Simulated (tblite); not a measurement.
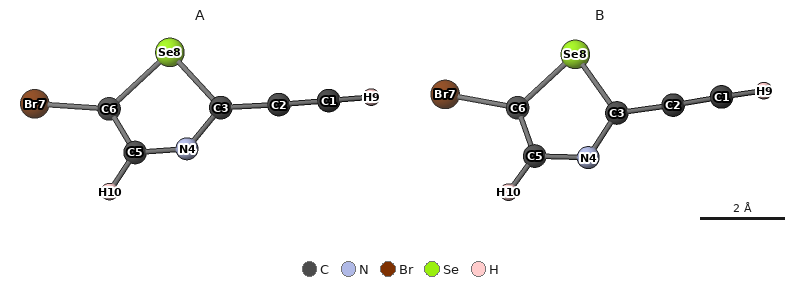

Two geometries of C₅H₂BrNSe, drawn at one scale. One is the start of a relaxation, the other its converged end. A ball-and-stick model, seen at a tilt.

Theory: GFN2-xTB geometry optimisation, gas phase in tblite 0.8.0. 

Which of the two is the end point?

Structure B is the relaxed one. The largest move after the best rigid fit is that of Br7, 0.33 Å. Largest moves by element: Br 0.33 Å, H 0.26 Å, N 0.24 Å, C 0.21 Å, Se 0.15 Å. Some distances before and after: C6–Se8 1.980 → 1.876 Å, C3–Se8 2.020 → 1.933 Å, N4–C5 1.282 → 1.340 Å, C5–H10 1.131 → 1.076 Å. Bond angles that change, for instance: N4–C3–Se8 99.9° → 114.1°, C3–N4–C5 129.3° → 115.3°, C2–C3–Se8 132.0° → 120.6°. The energy falls by 0.932 eV in 35 geometry steps. Cost: 0.21 s on 1 thread of Arm Neoverse V2, with other jobs on the host.
